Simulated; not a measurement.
# Into the barrier: FeCo/KZnF₃/FeCo

The density of states of FeCo/KZnF₃/FeCo, layer by layer along the current (PBE). Dotted lines bound the barrier, the dashed one is the Fermi level; the scale's end colour stands for higher values too. The parts are FeCo B2 (001) sqrt2 x sqrt2, KZnF3 perovskite (001) and FeCo B2 (001) sqrt2 x sqrt2. To fit on one net, parts of the stack are strained in the plane by up to 1.3 %. The barrier's end planes leave it with K₂Zn₃F₈ in the cell rather than whole units of KZnF₃. The stack stands between vacuum, so its outermost layers are free surfaces.

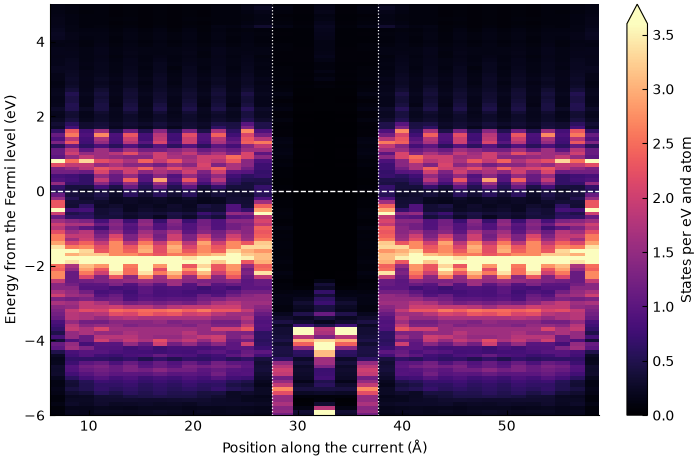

Within 0.15 eV of the Fermi level the layers inside both electrodes have 0.32 to 0.75 (Fe) and about 0.34 (Co) states per eV and atom; the barrier's first layer has 0.052 (F/Zn), its last one 0.052 (F/Zn), and those between them about 0.0057 (F/K) and about 0.00087 (F/Zn). States of a metal reach a little way into an insulator beside it; here few of them are left in the middle.

Unless a measurement is named, the values are calculated.

Run time: 74 s on 1 × NVIDIA GB200 with 8 threads of Arm Neoverse V2, shared host (SCF, transmission and DOS, PBE, spin-polarised, K2Zn3Fe28Co32F8, 73 atoms, k-mesh 8×8×1, cutoff 420 eV).
